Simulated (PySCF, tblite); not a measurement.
**C₅H₁₁GaSSi: geometry, infrared bands and NMR shifts**

Aim: predict the infrared bands and NMR shifts of C₅H₁₁GaSSi (`C#C[C@@H]([CH2][GaH2])[SiH2]SC`).

The runs use tblite 0.8.0 and PySCF 2.14.0, with density-fitted response routines of our own; the level of theory stands in each step. All values are computed, except where a source is named. Atoms count from 0, in the outputs and in this text.

## 1. The starting structure

19 atoms, charge 0, multiplicity 1; geometry from: force field or distance geometry start.

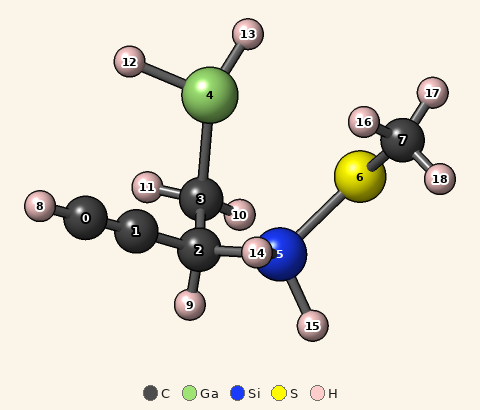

As it starts; carbon dark grey, gallium green, silicon blue, sulfur yellow, hydrogen pink, atoms numbered.

## 2. Optimising the geometry with GFN2-xTB

What the job is given:

```
{"job": {"kind": "relax", "xc": "GFN2-xTB", "basis": "xTB"}, "charge": 0, "multiplicity": 1}
C     -2.488000    -1.051700     1.848500
C     -1.771800    -1.132600     0.883900
C     -0.872000    -1.264300    -0.283900
C     -1.314800    -0.275900    -1.328900
Ga    -1.166000     1.634100    -0.473700
Si     0.875300    -1.176400     0.230800
S      1.972200     0.497400    -0.505400
C      3.088400     1.220700     0.729400
H     -3.128000    -0.983600     2.708200
H     -1.039200    -2.289600    -0.723700
H     -0.834000    -0.427500    -2.307400
H     -2.418700    -0.183700    -1.411800
H     -2.577900     2.027000     0.286600
H     -0.794700     2.886400    -1.075400
H      0.899100    -1.265700     1.719100
H      1.564300    -2.399700    -0.232600
H      2.597900     1.419700     1.703600
H      3.409600     2.192600     0.325400
H      3.988700     0.582200     0.930200
```

Started as:

```sh
OMP_NUM_THREADS=1 python probes_run.py task.json out
```

One launch serves the whole session: the jobs run in the order shown.

The program printed:

```text
step      E/eV     max force
  0    -608.46457    3.003
  1    -608.81119    1.222
  2    -608.88293    3.324
  3    -608.93495    2.190
  4    -608.99591    0.738
  5    -609.06047    0.568
  6    -609.12766    1.137
  7    -609.17424    0.817
  8    -609.20672    0.421
  9    -609.23262    0.412
 10    -609.25694    0.511
 11    -609.28069    0.427
 12    -609.30424    0.470
 13    -609.32859    0.461
 14    -609.35719    0.517
 15    -609.38969    0.568
 16    -609.42049    0.619
 17    -609.45091    0.603
 18    -609.47444    0.411
 19    -609.48975    0.353
 20    -609.50791    0.380
 21    -609.52561    0.328
 22    -609.54085    0.384
 23    -609.55531    0.367
 24    -609.56782    0.287
 25    -609.57777    0.335
 26    -609.58930    0.408
 27    -609.60431    0.465
 28    -609.62086    0.433
 29    -609.63830    0.412
 30    -609.65272    0.387
 31    -609.66514    0.242
 32    -609.67443    0.274
 33    -609.68433    0.260
 34    -609.69342    0.248
 35    -609.70409    0.264
 36    -609.71377    0.212
 37    -609.72374    0.211
 38    -609.73434    0.211
 39    -609.74552    0.253
 40    -609.75531    0.219
 41    -609.76233    0.147
 42    -609.76685    0.150
 43    -609.77051    0.152
 44    -609.77444    0.166
 45    -609.77881    0.146
 46    -609.78168    0.117
 47    -609.78394    0.108
 48    -609.78613    0.123
 49    -609.78930    0.151
 50    -609.79390    0.220
 51    -609.80104    0.268
 52    -609.80981    0.235
 53    -609.81855    0.202
 54    -609.82594    0.190
 55    -609.83249    0.174
 56    -609.83898    0.198
 57    -609.84428    0.179
 58    -609.84936    0.173
 59    -609.85560    0.189
 60    -609.86284    0.187
 61    -609.86943    0.166
 62    -609.87547    0.205
 63    -609.88070    0.159
 64    -609.88537    0.160
 65    -609.88974    0.145
 66    -609.89435    0.155
 67    -609.89993    0.191
 68    -609.90547    0.169
 69    -609.91042    0.194
 70    -609.91423    0.132
 71    -609.91781    0.115
 72    -609.92066    0.147
 73    -609.92349    0.133
 74    -609.92554    0.089
 75    -609.92728    0.077
 76    -609.92921    0.096
 77    -609.93147    0.112
 78    -609.93354    0.117
 79    -609.93515    0.104
 80    -609.93640    0.068
 81    -609.93737    0.077
 82    -609.93825    0.069
 83    -609.93924    0.106
 84    -609.94042    0.102
 85    -609.94161    0.089
 86    -609.94250    0.080
 87    -609.94313    0.058
 88    -609.94379    0.063
 89    -609.94449    0.055
 90    -609.94499    0.043
 91    -609.94522    0.026
 92    -609.94535    0.025
 93    -609.94552    0.032
 94    -609.94575    0.044
 95    -609.94596    0.034
 96    -609.94609    0.029
 97    -609.94618    0.033
 98    -609.94630    0.033
 99    -609.94648    0.037
100    -609.94668    0.031
101    -609.94683    0.030
102    -609.94694    0.029
103    -609.94707    0.029
104    -609.94727    0.041
105    -609.94752    0.038
106    -609.94773    0.029
107    -609.94789    0.030
108    -609.94803    0.080
109    -609.94823    0.076
110    -609.94849    0.056
111    -609.94885    0.025
112    -609.94890    0.026
113    -609.94903    0.027
114    -609.94916    0.029
115    -609.94939    0.032
116    -609.94959    0.034
117    -609.94976    0.033
118    -609.94988    0.029
119    -609.95001    0.031
120    -609.95019    0.042
121    -609.95040    0.041
122    -609.95060    0.037
123    -609.95082    0.039
124    -609.95109    0.044
125    -609.95146    0.064
126    -609.95194    0.066
127    -609.95232    0.049
128    -609.95255    0.038
129    -609.95269    0.040
130    -609.95290    0.046
131    -609.95309    0.034
132    -609.95325    0.025
133    -609.95333    0.017
134    -609.95338    0.018
135    -609.95344    0.019
136    -609.95351    0.023
137    -609.95363    0.031
138    -609.95380    0.035
139    -609.95402    0.031
140    -609.95421    0.026
141    -609.95435    0.037
142    -609.95450    0.037
143    -609.95479    0.044
144    -609.95520    0.045
145    -609.95575    0.045
146    -609.95627    0.042
147    -609.95659    0.035
148    -609.95676    0.027
149    -609.95691    0.027
150    -609.95706    0.047
151    -609.95729    0.038
152    -609.95757    0.038
153    -609.95802    0.044
154    -609.95833    0.052
155    -609.95887    0.067
156    -609.95951    0.071
157    -609.96040    0.076
158    -609.96104    0.085
159    -609.96168    0.132
160    -609.96283    0.062
161    -609.96360    0.055
162    -609.96475    0.071
163    -609.96531    0.099
164    -609.96622    0.075
165    -609.96756    0.072
166    -609.96814    0.101
167    -609.96851    0.192
168    -609.97018    0.072
169    -609.97138    0.056
170    -609.97351    0.077
171    -609.97436    0.083
172    -609.97576    0.125
173    -609.97695    0.084
174    -609.97745    0.050
175    -609.97796    0.060
176    -609.97859    0.088
177    -609.97936    0.084
178    -609.98027    0.074
179    -609.98152    0.084
180    -609.98313    0.134
181    -609.98475    0.148
182    -609.98617    0.181
183    -609.98729    0.217
184    -609.98932    0.158
185    -609.99292    0.111
186    -609.99776    0.171
187    -610.00106    0.118
188    -610.00325    0.303
189    -610.00564    0.083
190    -610.00625    0.184
191    -610.00792    0.062
192    -610.00854    0.053
193    -610.00940    0.058
194    -610.01002    0.050
195    -610.01053    0.035
196    -610.01078    0.042
197    -610.01094    0.032
198    -610.01112    0.037
199    -610.01131    0.025
200    -610.01142    0.026
201    -610.01150    0.027
202    -610.01160    0.034
203    -610.01175    0.030
204    -610.01193    0.036
205    -610.01209    0.034
206    -610.01222    0.036
207    -610.01238    0.033
208    -610.01260    0.031
209    -610.01289    0.031
210    -610.01327    0.041
211    -610.01379    0.051
212    -610.01446    0.055
213    -610.01525    0.056
214    -610.01613    0.056
215    -610.01720    0.068
216    -610.01844    0.090
217    -610.00378    0.585
218    -610.01971    0.061
219    -610.02032    0.050
220    -610.02078    0.238
221    -610.02220    0.049
222    -610.02272    0.060
223    -610.02327    0.194
224    -610.02413    0.080
225    -610.02465    0.061
226    -610.02568    0.046
227    -610.02596    0.051
228    -610.02629    0.042
229    -610.02654    0.034
230    -610.02678    0.042
231    -610.02704    0.051
232    -610.02743    0.066
233    -610.02787    0.058
234    -610.02807    0.111
235    -610.02850    0.037
236    -610.02871    0.025
237    -610.02895    0.054
238    -610.02906    0.040
239    -610.02929    0.030
240    -610.02946    0.026
241    -610.02957    0.037
242    -610.02970    0.020
243    -610.02980    0.017
244    -610.02990    0.022
245    -610.02996    0.020
246    -610.03003    0.024
247    -610.03009    0.025
248    -610.03013    0.017
249    -610.03017    0.018
250    -610.03021    0.016
251    -610.03025    0.014
252    -610.03027    0.013
253    -610.03029    0.008
```

The steps of the relaxation: (not every step is listed)

| step | energy from step 0 (eV) | largest force (eV/Å) |
| --- | --- | --- |
| 0 | 0.0000 | 3.0029 |
| 1 | -0.3466 | 1.2216 |
| 2 | -0.4184 | 3.3238 |
| 3 | -0.4704 | 2.1899 |
| 4 | -0.5313 | 0.7377 |
| 5 | -0.5959 | 0.5683 |
| 6 | -0.6631 | 1.1372 |
| 7 | -0.7097 | 0.8171 |
| 8 | -0.7422 | 0.4213 |
| 32 | -1.2099 | 0.2744 |
| 56 | -1.3744 | 0.1985 |
| 80 | -1.4718 | 0.0678 |
| 104 | -1.4827 | 0.0413 |
| 128 | -1.4880 | 0.0376 |
| 152 | -1.4930 | 0.0376 |
| 176 | -1.5140 | 0.0877 |
| 200 | -1.5469 | 0.0256 |
| 224 | -1.5596 | 0.0803 |
| 248 | -1.5656 | 0.0171 |
| 249 | -1.5656 | 0.0175 |
| 250 | -1.5656 | 0.0162 |
| 251 | -1.5657 | 0.0137 |
| 252 | -1.5657 | 0.0126 |
| 253 | -1.5657 | 0.0079 |

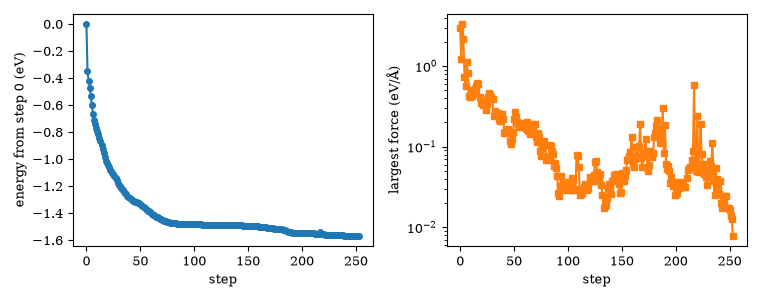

Energy and largest force along the relaxation.

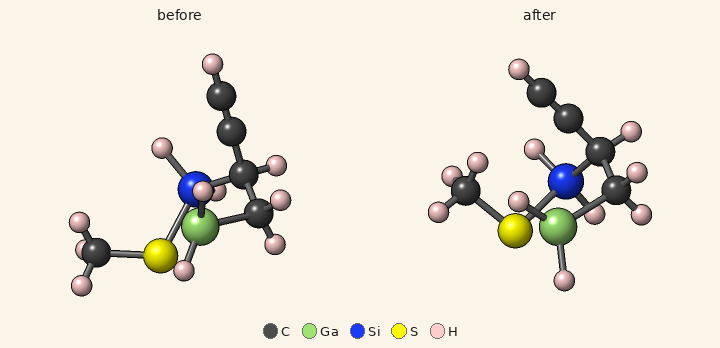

Before and after, at one scale.

Distances of close pairs at the start and the end, largest changes first:

| bond | before (Å) | after (Å) | change (Å) |
| --- | --- | --- | --- |
| Ga4–S6 | 3.338 | 2.483 | -0.854 |
| Ga4–H13 | 1.438 | 1.557 | +0.118 |
| Ga4–H12 | 1.651 | 1.559 | -0.092 |
| C2–Si5 | 1.824 | 1.912 | +0.088 |
| Si5–S6 | 2.132 | 2.202 | +0.070 |
| C3–Ga4 | 2.098 | 2.046 | -0.052 |
| C2–C3 | 1.505 | 1.549 | +0.044 |
| C7–H18 | 1.122 | 1.086 | -0.036 |

The final coordinates are the input of the step that follows.

## 3. Vibrational analysis with GFN2-xTB

What the job is given:

```
{"job": {"kind": "ir", "xc": "GFN2-xTB", "basis": "xTB"}, "charge": 0, "multiplicity": 1}
C     -1.556048    -0.422164     2.127773
C     -1.231096    -0.869346     1.063495
C     -0.839858    -1.334396    -0.253606
C     -1.347193    -0.321800    -1.310259
Ga    -0.508719     1.513920    -0.975961
Si     1.069249    -1.416003    -0.313590
S      1.751503     0.676972    -0.377165
C      1.755874     1.104112     1.392690
H     -1.866521    -0.055781     3.061339
H     -1.280077    -2.327921    -0.415927
H     -1.078866    -0.692675    -2.312252
H     -2.445063    -0.315142    -1.280969
H     -0.814595     2.324365     0.320697
H     -0.207062     2.417819    -2.206693
H      1.694071    -1.924706     0.903407
H      1.599897    -1.938678    -1.568442
H      0.752705     1.001634     1.801270
H      2.084696     2.137064     1.463024
H      2.457299     0.451977     1.904037
```

The program printed:

```text
mode    cm-1     km/mol
  1      58.2      0.80
  2      73.9      0.47
  3     100.5      0.90
  4     117.1      0.25
  5     143.9      0.56
  6     151.6      2.38
  7     187.9      0.08
  8     212.2      1.09
  9     224.6     30.52
 10     268.3      6.67
 11     367.6     52.60
 12     388.4      8.29
 13     418.6     37.14
 14     435.4      9.37
 15     447.2     49.42
 16     482.4     57.58
 17     528.1      7.39
 18     572.7    239.16
 19     578.0     37.67
 20     614.3      2.15
 21     637.6     23.45
 22     662.2    363.39
 23     674.3     53.30
 24     710.1    200.63
 25     722.1     53.46
 26     729.4     67.15
 27     748.5    456.82
 28     926.8      2.42
 29     954.6      1.51
 30     959.9      3.43
 31    1027.7      7.98
 32    1076.2      2.35
 33    1128.0      8.72
 34    1203.6     17.07
 35    1248.9      4.89
 36    1316.0      0.48
 37    1428.1      7.68
 38    1440.9      7.88
 39    1461.9      1.03
 40    1638.6    167.73
 41    1700.2    516.24
 42    2263.8     10.46
 43    2293.4    118.93
 44    2303.7    298.84
 45    2851.7     54.64
 46    2865.4     52.15
 47    2899.6     39.79
 48    2999.0      0.14
 49    3036.5      2.66
 50    3044.1      2.58
 51    3386.1      6.53
```

Which atoms move in the most intense modes:

| cm⁻¹ | km/mol | atoms |
| --- | --- | --- |
| 573 | 239.2 | H12 37 %, H13 25 % |
| 662 | 363.4 | H8 30 %, H14 24 %, H15 20 % |
| 710 | 200.6 | H14 43 %, H15 40 % |
| 748 | 456.8 | H12 23 %, H13 21 %, C2 17 %, Si5 12 % |
| 1639 | 167.7 | H12 72 %, H13 27 % |
| 1700 | 516.2 | H13 72 %, H12 26 % |
| 2293 | 118.9 | H14 73 %, H15 25 % |
| 2304 | 298.8 | H15 72 %, H14 23 % |

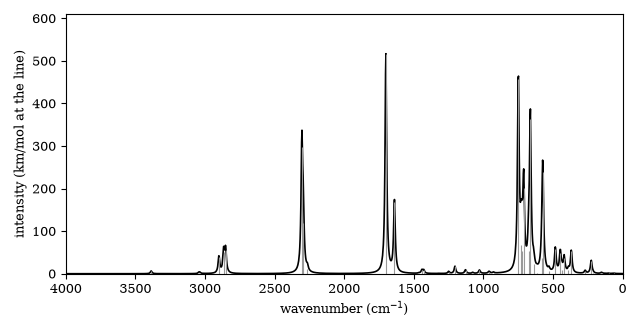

The infrared spectrum from these modes, unscaled. Lines are broadened to a width of 14 cm⁻¹ (Lorentzian).

## 4. NMR shieldings: PBE0/pcSseg-1

Same as in step 3 but for these lines:

```diff
@@ -1,2 +1,2 @@
-{"job": {"kind": "ir", "xc": "GFN2-xTB", "basis": "xTB"}, "charge": 0, "multiplicity": 1}
+{"job": {"kind": "nmr", "xc": "PBE0", "basis": "pcSseg-1"}, "charge": 0, "multiplicity": 1}
 C     -1.556048    -0.422164     2.127773
```

Level: GIAO PBE0/pcSseg-1 NMR shielding, non-relativistic, gas phase.

The program printed:

```text
coarse grid: 73240 points
cycle   1  E = -2808.5138977741  dE =  2.194e-01  |g| = 1.005e+00  |ddm| = 4.193e+00
cycle   2  E = -2808.4765144377  dE =  3.738e-02  |g| = 1.119e+00  |ddm| = 1.388e+00
cycle   3  E = -2808.6175260107  dE = -1.410e-01  |g| = 9.870e-02  |ddm| = 7.847e-01
cycle   4  E = -2808.6189158396  dE = -1.390e-03  |g| = 3.174e-02  |ddm| = 1.148e-01
cycle   5  E = -2808.6191798439  dE = -2.640e-04  |g| = 7.386e-03  |ddm| = 4.218e-02
cycle   6  E = -2808.6191914305  dE = -1.159e-05  |g| = 3.545e-03  |ddm| = 1.106e-02
cycle   7  E = -2808.6191943208  dE = -2.890e-06  |g| = 1.403e-03  |ddm| = 4.033e-03
final grid: 152096 points
cycle   8  E = -2808.6191949668  dE =  1.679e-06  |g| = 3.009e-03  |ddm| = 4.451e-03
cycle   9  E = -2808.6191857621  dE =  9.205e-06  |g| = 6.778e-03  |ddm| = 6.924e-03
cycle  10  E = -2808.6191972017  dE = -1.144e-05  |g| = 1.883e-04  |ddm| = 4.828e-03
cycle  11  E = -2808.6191972114  dE = -9.714e-09  |g| = 2.619e-05  |ddm| = 2.484e-04
cycle  12  E = -2808.6191972116  dE = -1.701e-10  |g| = 4.650e-06  |ddm| = 3.202e-05
converged SCF energy = -2808.6191972116

GIAO shielding tensors (ppm)
atom      isotropic    diamagn.    paramagn.     s11        s22        s33       span
  0 C      106.562     258.545    -151.983     34.027     47.317    238.342    204.314
  1 C       93.619     265.688    -172.070     -9.991     -0.698    291.544    301.536
  2 C      165.175     249.239     -84.064    158.398    164.195    172.933     14.535
  3 C      167.314     250.566     -83.253    152.941    161.640    187.360     34.419
  4 Ga    1413.644    2637.092   -1223.448   1350.526   1393.246   1497.161    146.636
  5 Si     346.420     878.650    -532.231    268.282    373.122    397.855    129.573
  6 S      711.403    1059.194    -347.791    618.556    651.152    864.500    245.944
  7 C      160.430     251.673     -91.243    141.650    154.340    185.301     43.651
  8 H       30.050      34.469      -4.419     24.660     25.208     40.283     15.623
  9 H       28.706      27.964       0.741     23.549     26.081     36.487     12.938
 10 H       30.749      30.983      -0.233     25.924     27.739     38.585     12.660
 11 H       30.026      30.107      -0.080     24.889     27.571     37.618     12.729
 12 H       26.758      29.838      -3.080     21.157     23.132     35.984     14.826
 13 H       26.844      28.974      -2.130     19.800     22.197     38.536     18.735
 14 H       26.664      29.026      -2.362     22.503     24.926     32.565     10.062
 15 H       26.939      28.998      -2.059     22.586     24.266     33.966     11.380
 16 H       28.260      31.340      -3.081     21.143     29.586     34.050     12.907
 17 H       29.351      29.547      -0.196     23.958     25.877     38.219     14.261
 18 H       29.502      29.767      -0.265     24.052     26.453     38.000     13.948
```

It took 1.7 min on 1 thread of Arm Neoverse N1, shared host; peak memory 1 GiB.

Shifts follow as δ = σ(reference) − σ, with reference shieldings (ppm) from runs at the same level and on the same kind of geometry: ¹H TMS 31.72, ¹³C TMS 186.9, ²⁹Si TMS 349.2, ³³S CS2 504. The references are single molecules in the gas phase. Atoms listed in one row are averaged.

| atoms | environment | σ (ppm) | δ (ppm) |
| --- | --- | --- | --- |
| C1 | alkyne carbon | 93.6 | 93.3 |
| C0 | terminal alkyne carbon | 106.6 | 80.4 |
| C7 | methyl carbon bonded to S | 160.4 | 26.5 |
| C2 | propargylic sp3 CH bonded to Si | 165.2 | 21.7 |
| C3 | sp3 CH2 bonded to Ga | 167.3 | 19.6 |
| H14 | hydrogen on a silicon bonded to C, S | 26.66 | 5.05 |
| H12, H13 |  | 26.80 | 4.92 |
| H15 | hydrogen on a silicon bonded to C, S | 26.94 | 4.78 |
| H9 | hydrogen on a propargylic sp3 CH bonded to Si | 28.71 | 3.01 |
| H16, H17, H18 | hydrogen on a methyl carbon bonded to S | 29.04 | 2.68 |
| H11 | hydrogen on an sp3 CH2 bonded to Ga | 30.03 | 1.69 |
| H8 | hydrogen on a terminal alkyne carbon | 30.05 | 1.67 |
| H10 | hydrogen on an sp3 CH2 bonded to Ga | 30.75 | 0.97 |
| Ga4 |  | 1414 | – |
| Si5 | silicon bonded to C, S, 2 H | 346.4 | 2.7 |
| S6 |  | 711 | -208 |

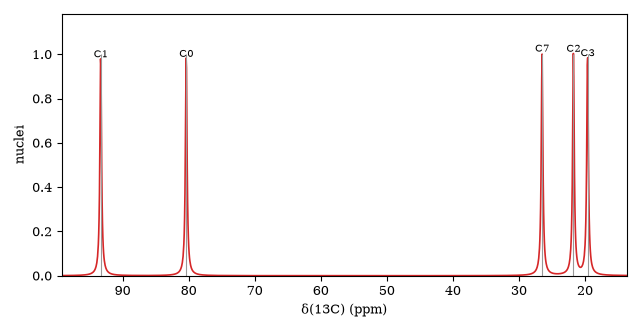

¹³C lines at the computed shifts, without couplings. Lines are broadened to a width of 0.29 ppm (Lorentzian).

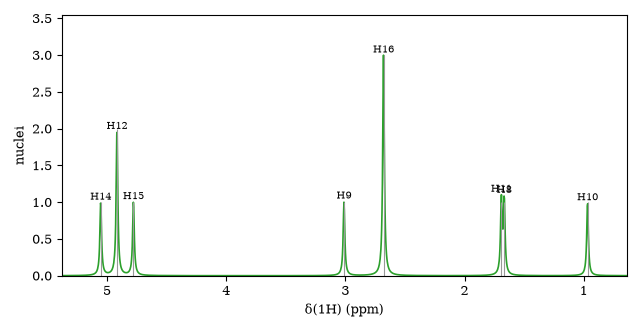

¹H lines at the computed shifts, without couplings. Lines are broadened to a width of 0.02 ppm (Lorentzian).

The run also stored atomic charges by several schemes (e):

| atoms | Mulliken | IAO | Hirshfeld | ESP fit |
| --- | --- | --- | --- | --- |
| C0 | -0.38 | -0.26 | -0.11 | -0.40 |
| C1 | 0.28 | -0.03 | -0.04 | -0.13 |
| C2 | -0.50 | -0.37 | -0.10 | 0.20 |
| C3 | -0.52 | -0.53 | -0.19 | -0.48 |
| Ga4 | 0.41 | 0.29 | 0.24 | 0.59 |
| Si5 | 0.66 | 0.71 | 0.35 | 0.24 |
| S6 | -0.31 | 0.01 | 0.04 | -0.15 |
| C7 | -0.37 | -0.49 | -0.10 | -0.39 |

Hirshfeld charges:

C0 -0.11; C1 -0.04; C2 -0.10; C3 -0.19; Ga4 0.24; Si5 0.35; S6 0.04; C7 -0.10; H8 0.09; H9 0.05; H10 0.02; H11 0.03; H12 -0.16; H13 -0.17; H14 -0.06; H15 -0.06; H16 0.04; H17 0.06; H18 0.05

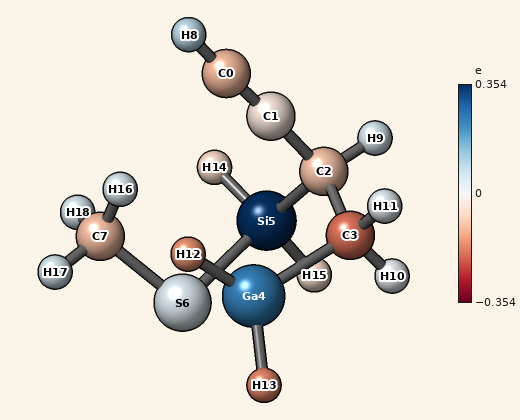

Hirshfeld charges, as colours on the atoms.

Mayer bond orders: C0–C1 2.54, C1–C2 0.97, C2–C3 1.01, C3–Ga4 0.78, C2–Si5 0.86, Si5–S6 0.81, S6–C7 0.96.

## 5. Outcome

| quantity | value |
| --- | --- |
| strongest single infrared mode (GFN2-xTB) | 1700 cm⁻¹, 516 km/mol |
| zero-point energy (GFN2-xTB) | 81.1 kcal/mol |
| ¹³C shifts against TMS (PBE0/pcSseg-1) | 93.3, 80.4, 26.5, 21.7, 19.6 ppm |
| ¹H shifts against TMS (PBE0/pcSseg-1, means over atoms taken as alike) | 5.05, 4.92, 4.78, 3.01, 2.68, 1.69, 1.67, 0.97 ppm |
| ²⁹Si shifts against TMS (PBE0/pcSseg-1) | 2.7 ppm |
| ³³S shifts against CS2 (PBE0/pcSseg-1) | -208 ppm |
| shieldings of Ga (PBE0/pcSseg-1) | Ga4 1413.6 ppm |

In words: Over 253 steps the energy fell by 1.566 eV; of the close pairs, Ga4–S6 changed most, 3.338 to 2.483 Å. No mode is imaginary among the 51: a minimum at this level. The strongest single mode, at 1700 cm⁻¹, moves mainly H13. Unscaled tight-binding wavenumbers are off by several per cent, some by more. Its intensities can rank the bands wrongly. At PBE0/pcSseg-1: The widest tensor belongs to C1: span 302 ppm, with a paramagnetic part of -172 ppm. Spin-orbit coupling is left out, which matters for shieldings and couplings at and beside the heavy atoms.
